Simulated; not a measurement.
## Geometry relaxation, with input and output: BeTlH3

- system: BeTlH3 (Pm-3m, 5 atoms in the cell)
- method: DFT, r2SCAN+rVV10, plane waves, PAW, no spin polarisation

The structure was built on a prototype by a generator; it need not be a known phase. The geometry comes from this level: PBEsol. Figures and captions count atoms from 1; the log counts them from 0 in places.

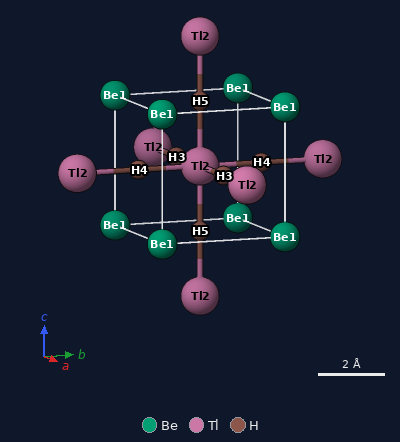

**Figure 1.** The structure as given in the input (ball-and-stick view of the cell of the calculation, seen slightly off an axis; bonded neighbours outside the cell are drawn too; atoms are numbered from 1 in the order of the input). An atom can appear more than once, as a periodic image.

### Input
```yaml
crystal:
  lattice:
    - [3.9981630524, 0.0, 0.0]
    - [0.0, 3.9981630524, 0.0]
    - [0.0, 0.0, 3.9981630524]
  atoms:
    - { symbol: Be, position: [0.0, 0.0, 0.0] }
    - { symbol: Tl, position: [0.5, 0.5, 0.5] }
    - { symbol: H, position: [0.0, 0.5, 0.5] }
    - { symbol: H, position: [0.5, 0.0, 0.5] }
    - { symbol: H, position: [0.5, 0.5, 0.0] }
kpoints:
  mp_grid: { grid: [6, 6, 6] }
hamiltonian:
  xc: r2scan
  dispersion: rvv10
scf:
  occupations: { method: fermi_dirac, width: 0.03 }
relax:
  f_tol: 0.01
  cell: {}
  max_steps: 120
```

Run as:
```bash
dft run input.yaml --threads 2 --pin off --max-ram 2211MiB --backend cpu --events-out ev --progress --plain --runs-dir out
```

### What the program printed
```
Engine: dft, aarch64-unknown-linux-gnu
Pseudopotentials: kind: paw
Pseudopotential: Be, paw, valence charge 2, recommended cutoff 500 eV (meta_gga), Be.paw
Pseudopotential: Tl, paw, valence charge 13, recommended cutoff 500 eV (meta_gga), Tl.paw
Pseudopotential: H, paw, valence charge 1, recommended cutoff 500 eV (meta_gga), H.paw
Functional definition: r2SCAN+rVV10
  parameter k0 = 0.174
  parameter k1 = 0.065
  parameter a1 = 4.9479
  exchange = r2scan_x(k0 = k0, k1 = k1, a1 = a1)
  correlation = r2scan_c + rvv10(11.95, 0.0093)
Crystal: 5 atoms, lattice volume = 63.912 Å³
Basis set: ecut = 500 eV, 1647 PW (Γ), exchange–correlation on 144×144×144 points (64 copies of the dense FFT grid, shifted against one another)
Bands: 14, of which v1, the nominal top of the filled ones, is band 9 counted from 1 (8 counted from 0)
Symmetry: 48 space group operations
Space group: Pm-3m (ITA 221), of the structure as read, at distance tolerance 4.0e-5 Å
k-points: 20 of 216
Non-local potential: Be, projectors of the file, l = 0: 2, l = 1: 2, l = 2: 1
Non-local potential: Tl, projectors of the file, l = 0: 2, l = 1: 2, l = 2: 2, l = 3: 1
Non-local potential: H, projectors of the file, l = 0: 2, l = 1: 1
PAW form: soft (Blöchl's): semilocal exchange-correlation on the pseudo side does not see the compensation charge
rVV10 density: all electrons in the spheres
PAW frozen core: Be, regenerated for the run's functional (the file was generated under x = pbe(κ = 0.804, μ = 0.2195149727645171), c = pbe(β = 0.06672455060314922))
PAW frozen core: Tl, regenerated for the run's functional (the file was generated under x = pbe(κ = 0.804, μ = 0.2195149727645171), c = pbe(β = 0.06672455060314922))
PAW one-centre angular grid: Be, 302 points (default); XC on 255 of its mesh's 2635 points in the sphere
PAW one-centre angular grid: Tl, 590 points (default); XC on 160 Gauss nodes
PAW one-centre angular grid: H, 302 points (default); XC on 160 Gauss nodes
Initial density: superposition of atomic densities (neutral atoms: chi_scale 0, normalization atom), corrected by the library's trained network
Initial wavefunctions: pseudopotential atomic-orbital guess
Functional: x = r2scan, c = r2scan + rvv10(b = 11.95, C = 0.0093); τ floored in thin density (d = 2e-4 eV/Å³)
SCF iter   1: F=—  HF=-11590.491354 eV  |F-HF|=—  |Δ(HF+E_count)|=         —  Δρ=8.88e-3  dr2=3.44e-2  dr2_τ=2.04e-2  ethr=1.77e-3  ⟨swp⟩=6.1  Hψ=1801  notcnv=0
preconditioner: auto → none  [metal: Δε(μ)=0.104 eV  Ē_g=12.360 eV  σ=0.030 eV  W_gap=0.48  n_scr=6 (ndim 8)  ℏωp=19.7 eV  f_vac=0.000  D(μ)=3.67/eV (n_scr^D=32)  sad-step TF]
SCF iter   2: F=—  HF=-11590.509103 eV  |F-HF|=—  |Δ(HF+E_count)|=   1.77e-2  Δρ=5.43e-3  dr2=1.59e-2  dr2_τ=2.47e-4  ethr=1.91e-4  ⟨swp⟩=2.6  Hψ=607  notcnv=0  defer=12
SCF iter   3: F=—  HF=-11590.510360 eV  |F-HF|=—  |Δ(HF+E_count)|=   1.26e-3  Δρ=1.76e-3  dr2=4.01e-3  dr2_τ=2.63e-4  ethr=8.81e-5  ⟨swp⟩=2.6  Hψ=477  notcnv=0  defer=12
SCF iter   4: F=—  HF=-11590.509010 eV  |F-HF|=—  |Δ(HF+E_count)|=   1.35e-3  Δρ=6.33e-4  dr2=1.60e-4  dr2_τ=7.59e-6  ethr=2.23e-5  ⟨swp⟩=2.0  Hψ=514  notcnv=0  defer=12
SCF iter   5: F=—  HF=-11590.509058 eV  |F-HF|=—  |Δ(HF+E_count)|=   4.71e-5  Δρ=1.59e-4  dr2=1.09e-5  dr2_τ=1.22e-6  ethr=8.87e-7  ⟨swp⟩=2.4  Hψ=351  notcnv=0  defer=12
SCF iter   6: F=—  HF=-11590.509079 eV  |F-HF|=—  |Δ(HF+E_count)|=   2.18e-5  Δρ=6.78e-5  dr2=2.91e-6  dr2_τ=4.18e-8  ethr=6.07e-8  ⟨swp⟩=2.0  Hψ=351  notcnv=0  defer=12
SCF iter   7: F=-11590.509081 eV  HF=-11590.509081 eV  |F-HF|=1.18e-8  |Δ(HF+E_count)|=   1.39e-6  Δρ=4.48e-6  dr2=1.05e-8  dr2_τ=2.51e-10  ethr=5.56e-10  ⟨swp⟩=3.5  Hψ=1089  notcnv=0
SCF 1 converged in 7 iterations: F = -11590.509081 eV  dr2 = 1.05e-8
  greatest PAW one-centre occupation: 0.960 electrons in one spin orbital (limit 2), on the Tl atom at site 1 (counted from 0), in its partial waves of l = 2
relax step   1: F+E_penalty+E_count = -11590.50908072 eV  Δ(F+E_penalty+E_count) = +0.000e0 eV  max|allowed force component| = 1.365e-29 eV/Å  Δτ_max = 0.0000 Å  P = +1.375 GPa  Ω = 63.912 Å³  (7 SCF iters, dr2 threshold 1.00e-7 eV, accepted)
Crystal: 5 atoms, lattice volume = 66.669 Å³
Basis set: ecut = 500 eV, 1743 PW (Γ), exchange–correlation on 144×144×144 points (64 copies of the dense FFT grid, shifted against one another)
rVV10 density: all electrons in the spheres
Initial density: handed on by an earlier stage of this run
Initial wavefunctions: those handed on with the density
iter 1 solved again at ethr=6.33e-6 eV; its pass at ethr=3.10e-3 eV (dr2=1.14e-3 eV) is discarded
SCF iter   1: F=—  HF=-11590.477254 eV  |F-HF|=—  |Δ(HF+E_count)|=         —  Δρ=1.32e-3  dr2=1.15e-3  dr2_τ=1.47e-2  ethr=6.33e-6  ⟨swp⟩=1.9  Hψ=1994  notcnv=0
preconditioner: auto → Resta (q_TF=auto, 2.193 Å⁻¹)  ε∞=3.5  [insulator: Δε(μ)=0.168 eV  Ē_g=12.198 eV  σ=0.030 eV  W_gap=0.52  n_scr=18 (ndim 8)  ℏωp=19.3 eV  f_vac=0.000  D(μ)=3.50/eV (n_scr^D=26)  ε∞_Penn≈3.5]
SCF iter   2: F=—  HF=-11590.515578 eV  |F-HF|=—  |Δ(HF+E_count)|=   3.83e-2  Δρ=1.68e-3  dr2=1.61e-3  dr2_τ=4.68e-5  ethr=6.33e-6  ⟨swp⟩=2.4  Hψ=577  notcnv=0
preconditioner: auto → Kerker (q_TF=auto, 2.193 Å⁻¹)  [metal: Δε(μ)=0.115 eV  Ē_g=12.205 eV  σ=0.030 eV  W_gap=0.49  n_scr=18 (ndim 8)  ℏωp=19.3 eV  f_vac=0.000  D(μ)=3.64/eV (n_scr^D=32)]
SCF iter   3: F=—  HF=-11590.515277 eV  |F-HF|=—  |Δ(HF+E_count)|=   3.01e-4  Δρ=6.65e-4  dr2=2.95e-4  dr2_τ=2.96e-6  ethr=6.33e-6  ⟨swp⟩=1.0  Hψ=280  notcnv=0
SCF iter   4: F=—  HF=-11590.515241 eV  |F-HF|=—  |Δ(HF+E_count)|=   3.59e-5  Δρ=1.58e-4  dr2=2.11e-5  dr2_τ=2.61e-7  ethr=1.64e-6  ⟨swp⟩=1.1  Hψ=287  notcnv=0
SCF iter   5: F=-11590.515241 eV  HF=-11590.515241 eV  |F-HF|=6.84e-9  |Δ(HF+E_count)|=   4.71e-7  Δρ=2.24e-5  dr2=2.59e-7  dr2_τ=3.75e-8  ethr=2.78e-9  ⟨swp⟩=3.4  Hψ=1155  notcnv=0
SCF 2 converged in 5 iterations: F = -11590.515241 eV  dr2 = 2.59e-7
relax step   2: F+E_penalty+E_count = -11590.51524147 eV  Δ(F+E_penalty+E_count) = -6.161e-3 eV  max|allowed force component| = 1.021e-29 eV/Å  Δτ_max = 0.0000 Å  P = -0.553 GPa  Ω = 66.669 Å³  energy of the carried Pulay correction = -3.305e-4 eV  (5 SCF iters, dr2 threshold 5.00e-7 eV, accepted)
Crystal: 5 atoms, lattice volume = 65.854 Å³
rVV10 density: all electrons in the spheres
iter 1 solved again at ethr=5.81e-7 eV; its pass at ethr=3.10e-3 eV (dr2=1.05e-4 eV) is discarded
SCF iter   1: F=—  HF=-11590.513554 eV  |F-HF|=—  |Δ(HF+E_count)|=         —  Δρ=3.63e-4  dr2=8.54e-5  dr2_τ=1.20e-3  ethr=5.81e-7  ⟨swp⟩=2.5  Hψ=1928  notcnv=0
preconditioner: auto → none  [metal: Δε(μ)=0.105 eV  Ē_g=12.245 eV  σ=0.030 eV  W_gap=0.48  n_scr=6 (ndim 8)  ℏωp=19.4 eV  f_vac=0.000  D(μ)=3.73/eV (n_scr^D=32)]
SCF iter   2: F=—  HF=-11590.516835 eV  |F-HF|=—  |Δ(HF+E_count)|=   3.28e-3  Δρ=4.45e-4  dr2=1.03e-4  dr2_τ=3.76e-6  ethr=4.74e-7  ⟨swp⟩=2.1  Hψ=558  notcnv=0
SCF iter   3: F=—  HF=-11590.516818 eV  |F-HF|=—  |Δ(HF+E_count)|=   1.75e-5  Δρ=1.16e-4  dr2=7.27e-6  dr2_τ=2.00e-7  ethr=4.74e-7  ⟨swp⟩=1.9  Hψ=343  notcnv=0
SCF iter   4: F=—  HF=-11590.516818 eV  |F-HF|=—  |Δ(HF+E_count)|=   6.59e-8  Δρ=5.56e-5  dr2=1.71e-6  dr2_τ=1.10e-8  ethr=4.04e-8  ⟨swp⟩=2.0  Hψ=438  notcnv=0
SCF iter   5: F=-11590.516818 eV  HF=-11590.516818 eV  |F-HF|=5.44e-9  |Δ(HF+E_count)|=   1.10e-7  Δρ=4.57e-6  dr2=1.37e-8  dr2_τ=3.86e-10  ethr=2.78e-9  ⟨swp⟩=4.5  Hψ=839  notcnv=0
SCF 3 converged in 5 iterations: F = -11590.516818 eV  dr2 = 1.37e-8
relax step   3: F+E_penalty+E_count = -11590.51681756 eV  Δ(F+E_penalty+E_count) = -1.576e-3 eV  max|allowed force component| = 2.665e-29 eV/Å  Δτ_max = 0.0000 Å  P = -0.024 GPa  Ω = 65.854 Å³  energy of the carried Pulay correction = -2.343e-4 eV  (5 SCF iters, dr2 threshold 5.00e-7 eV, accepted)
rVV10 density: all electrons in the spheres
Initial wavefunctions: pseudopotential atomic-orbital guess (no wavefunctions were taken with the density)
iter 1 solved again at ethr=8.33e-8 eV; its pass at ethr=3.10e-3 eV (dr2=1.50e-5 eV) is discarded
SCF iter   1: F=—  HF=-11590.517087 eV  |F-HF|=—  |Δ(HF+E_count)|=         —  Δρ=3.11e-5  dr2=6.18e-8  dr2_τ=1.96e-7  ethr=8.33e-8  ⟨swp⟩=3.1  Hψ=2604  notcnv=0
preconditioner: auto → none  [metal: Δε(μ)=0.119 eV  Ē_g=12.247 eV  σ=0.030 eV  W_gap=0.50  n_scr=6 (ndim 8)  ℏωp=19.4 eV  f_vac=0.000  D(μ)=3.64/eV (n_scr^D=32)]
SCF iter   2: F=—  HF=-11590.517087 eV  |F-HF|=—  |Δ(HF+E_count)|=   2.16e-7  Δρ=1.59e-5  dr2=1.63e-8  dr2_τ=4.11e-8  ethr=3.43e-10  ⟨swp⟩=2.1  Hψ=467  notcnv=0
SCF iter   3: F=—  HF=-11590.517087 eV  |F-HF|=—  |Δ(HF+E_count)|=   5.64e-7  Δρ=2.36e-6  dr2=5.08e-9  dr2_τ=7.92e-10  ethr=9.07e-11  ⟨swp⟩=2.0  Hψ=463  notcnv=0
SCF iter   4: F=-11590.517087 eV  HF=-11590.517087 eV  |F-HF|=2.44e-10  |Δ(HF+E_count)|=   4.32e-9  Δρ=3.33e-7  dr2=3.69e-11  dr2_τ=1.16e-11  ethr=1.00e-12  ⟨swp⟩=3.9  Hψ=1220  notcnv=0
SCF 4 converged in 4 iterations: F = -11590.517087 eV  dr2 = 3.69e-11
relax step   4: F+E_penalty+E_count = -11590.51708736 eV  Δ(F+E_penalty+E_count) = -2.698e-4 eV  max|allowed force component| = 2.676e-29 eV/Å  Δτ_max = 0.0000 Å  P = -0.020 GPa  Ω = 65.854 Å³  stress off target by 2.01e-2 GPa  SCF on the basis re-selected at this cell (its energy is not comparable with the rows above)  (4 SCF iters)
```

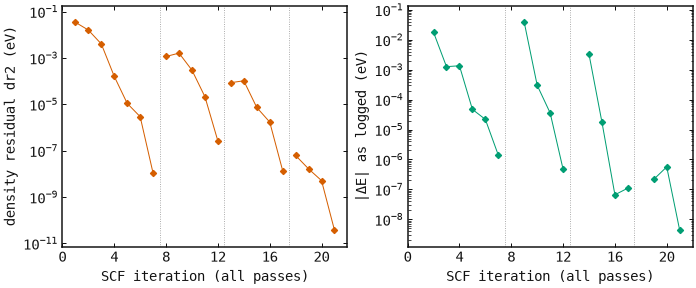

**Figure 2.** Convergence of the self-consistent field: density residual dr2 and size of the energy change against the SCF iteration. The dotted lines part the SCF passes of the relaxation: geometry steps, rejected trials and re-solves on a re-selected basis. The passes take 7, 5, 5 and 4 iterations.

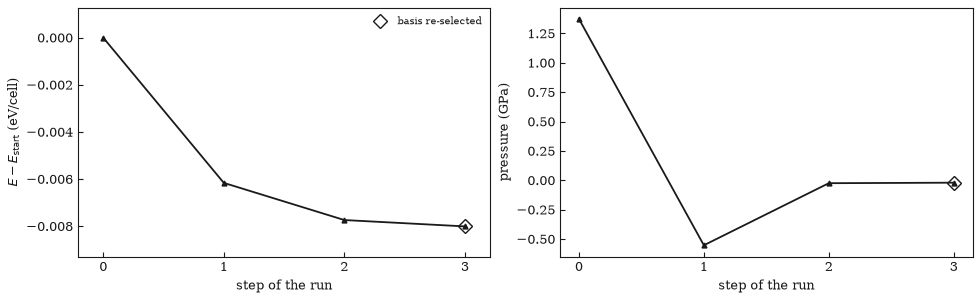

**Figure 3.** Progress of the relaxation, step by step (the first geometry is step 0 here and step 1 in the log).

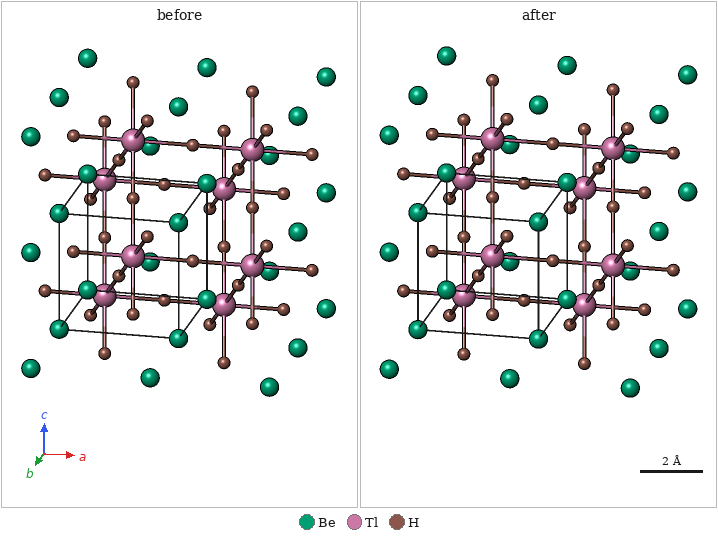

**Figure 4.** Before (left) and after (right) the relaxation, at one scale (ball-and-stick view of the cell of the calculation, repeated 2 × 2 × 2, seen at an oblique angle). After 2 geometry steps the energy has fallen by 7.7 meV per cell of the calculation. All forces vanish by symmetry, so only the cell relaxes. The pressure goes from 1.37 to −0.02 GPa. The atoms keep their places relative to the cell (all moves are under 0.005 Å). The drawn cell changes as follows: a = b = c 3.998 → 4.038 Å (+1.0 %); the volume changes by +3.0 %. Distances before and after: Tl2–H3 1.999 → 2.019 Å. The space group stays Pm-3m (No. 221). A last SCF at the same geometry on a re-selected plane-wave basis shifts the energy by −0.3 meV per cell of the calculation. (Atoms are counted from 1 in the order of the input.)

```
basis re-selected at this cell: Δ(F+E_penalty+E_count) = -2.698e-4 eV, ΔP = +0.004 GPa vs the last step (what re-selecting the basis moved, of the pressure what is left beyond the Pulay correction that the steps carried, after the strain that the cell walked since its last selection, with what the two solves' SCF thresholds leave and, on support functions, any second-order correction that the steps lacked; it is no measure of the basis error at this ecutwfc). This SCF's stress stands 2.01e-2 GPa from its target on what of the cell is left free (relax.cell.stress_tol is 5.00e-2 GPa) and its largest allowed force component is 2.68e-29 eV/Å (relax.f_tol is 1.00e-2 eV/Å): within both
SCF converged after 4 iterations
Free energy (F): -11590.517087 eV
Harris-Foulkes:  -11590.517087 eV  (|F-HF|=2.44e-10)
Internal energy: -11590.507027 eV  (E = F + TS)
E sigma→0 (E₀):  -11590.512057 eV
Entropy (-TS):   -0.010061 eV (-2.012 meV/atom)
Fermi energy:    4.645489 eV
--- Per-component energies (eV) ---
  E_band       = -69.574435
  E_kinetic    = 387.211414
  E_local      = -1292.232776  (includes V_loc(G=0)·N_el)
  E_nonlocal   = 327.951603
  E_hartree    = 495.355253
  E_xc         = -253.513707
  E_vxc        = -206.292180  (∫ρ·V_xc dr)
  E_paw        = -10259.606071  (= ΣΔE_a)
  E_vpaw       = -291.060065  (= ΣTr[D̂ρ^β])
  E_aug_tail   = -0.000674  (compensation charges beyond the density's cutoff)
  E_vtau       = 14.137845  (kinetic-family band-sum trace: ∫τ·v_τ [+ j·A + Jᵃ·Aᵃ] dr)
  E_ewald      = -996.699802
  E_core_change = 1.027734  (= ΣΔE_core)
  E_smearing   = -0.010061  (= −TS)
  E_closure    = 0.000000  (closes the sum)
  Σ components = -11590.517087   (vs F -11590.517087, Δ=0.00e0)
--- Forces (eV/Å), atoms counted from 1 ---
  atom   1  Be    -0.00000000    -0.00000000     0.00000000
  atom   2  Tl     0.00000000    -0.00000000     0.00000000
  atom   3  H      0.00000000     0.00000000    -0.00000000
  atom   4  H     -0.00000000     0.00000000    -0.00000000
  atom   5  H      0.00000000    -0.00000000     0.00000000
  max |Σ_I F_I| component: 3.45e-29 eV/Å
--- Stress (GPa, compression-positive) ---
       -0.020122       0.000000       0.000000
        0.000000      -0.020122      -0.000000
        0.000000      -0.000000      -0.020122
  P = ⅓ Tr σ = -0.0201 GPa (-0.201 kbar)
--- Relaxed structure (3 steps of the walk, 3 accepted, 1 SCFs on fresh bases) ---
  F+E_penalty+E_count = -11590.51708736 eV   max|allowed force component| = 2.676e-29 eV/Å   (the final SCF, on the basis selected at the relaxed cell)
  cell:  # Å, volume = 65.8544 Å³
    - [4.038266548873457, -3.209883240645393e-34, 0.0]
    - [-4.49383653690355e-34, 4.038266548873457, 3.209883240645393e-35]
    - [-3.8518598887744713e-34, -3.209883240645393e-35, 4.038266548873457]
  atoms:
    - { symbol: Be, position: [3.291641965113268e-35, 1.364827156265878e-35, -1.2845432058979136e-35] }
    - { symbol: Tl, position: [0.49999999999999994, 0.49999999999999994, 0.49999999999999994] }
    - { symbol: H, position: [-1.6257499949637e-35, 0.49999999999999994, 0.49999999999999994] }
    - { symbol: H, position: [0.49999999999999994, -1.545466044597394e-35, 0.49999999999999994] }
    - { symbol: H, position: [0.49999999999999994, 0.49999999999999994, 8.34953083833671e-35] }
```

### Trajectory as extended XYZ (Å, eV, eV/Å), 4 frames, from step=1 to step=4
```
5
Lattice="3.9982 0.0000 0.0000 0.0000 3.9982 0.0000 0.0000 0.0000 3.9982" Properties=species:S:1:pos:R:3:forces:R:3 step=1 energy=-11590.50908 pressure_GPa=1.37
Be    0.0000    0.0000    0.0000    0.0000   0.0000   0.0000
Tl    1.9991    1.9991    1.9991    0.0000   0.0000   0.0000
H     0.0000    1.9991    1.9991    0.0000   0.0000   0.0000
H     1.9991    0.0000    1.9991    0.0000   0.0000   0.0000
H     1.9991    1.9991    0.0000    0.0000   0.0000   0.0000
5
Lattice="4.0549 0.0000 0.0000 0.0000 4.0549 0.0000 0.0000 0.0000 4.0549" Properties=species:S:1:pos:R:3:forces:R:3 step=2 energy=-11590.51524 pressure_GPa=-0.55
Be    0.0000    0.0000    0.0000    0.0000   0.0000   0.0000
Tl    2.0274    2.0274    2.0274    0.0000   0.0000   0.0000
H     0.0000    2.0274    2.0274    0.0000   0.0000   0.0000
H     2.0274    0.0000    2.0274    0.0000   0.0000   0.0000
H     2.0274    2.0274    0.0000    0.0000   0.0000   0.0000
5
Lattice="4.0383 0.0000 0.0000 0.0000 4.0383 0.0000 0.0000 0.0000 4.0383" Properties=species:S:1:pos:R:3:forces:R:3 step=3 energy=-11590.51682 pressure_GPa=-0.02
Be    0.0000    0.0000    0.0000    0.0000   0.0000   0.0000
Tl    2.0191    2.0191    2.0191    0.0000   0.0000   0.0000
H     0.0000    2.0191    2.0191    0.0000   0.0000   0.0000
H     2.0191    0.0000    2.0191    0.0000   0.0000   0.0000
H     2.0191    2.0191    0.0000    0.0000   0.0000   0.0000
5
Lattice="4.0383 0.0000 0.0000 0.0000 4.0383 0.0000 0.0000 0.0000 4.0383" Properties=species:S:1:pos:R:3:forces:R:3 step=4 energy=-11590.51709 pressure_GPa=-0.02
Be    0.0000    0.0000    0.0000    0.0000   0.0000   0.0000
Tl    2.0191    2.0191    2.0191    0.0000   0.0000   0.0000
H     0.0000    2.0191    2.0191    0.0000   0.0000   0.0000
H     2.0191    0.0000    2.0191    0.0000   0.0000   0.0000
H     2.0191    2.0191    0.0000    0.0000   0.0000   0.0000
```

### Results in brief

```json
{"quantity": "outcome", "value": "converged"}
{"quantity": "space group (tolerance 0.01 Å)", "value": "Pm-3m (221)"}
{"quantity": "electrons treated", "value": "18"}
{"quantity": "free energy", "value": "−11590.5171 eV"}
{"quantity": "Fermi energy", "value": "4.645 eV"}
{"quantity": "pressure", "value": "−0.02 GPa"}
{"quantity": "final volume", "value": "65.85 Å³"}
{"quantity": "largest force (length of the vector) at the end", "value": "under 0.001 eV/Å"}
{"quantity": "final cell", "value": "a = 4.038 Å, b = 4.038 Å, c = 4.038 Å, α = 90.00°, β = 90.00°, γ = 90.00°"}
{"quantity": "hardware", "value": "2 threads of Arm Neoverse V2, 24 GiB of memory available, shared host"}
{"quantity": "wall time", "value": "10 s (CPU time 19 s)"}
{"quantity": "peak memory", "value": "0.54 GiB"}
```

Spin–orbit coupling is left out, which matters for Tl.
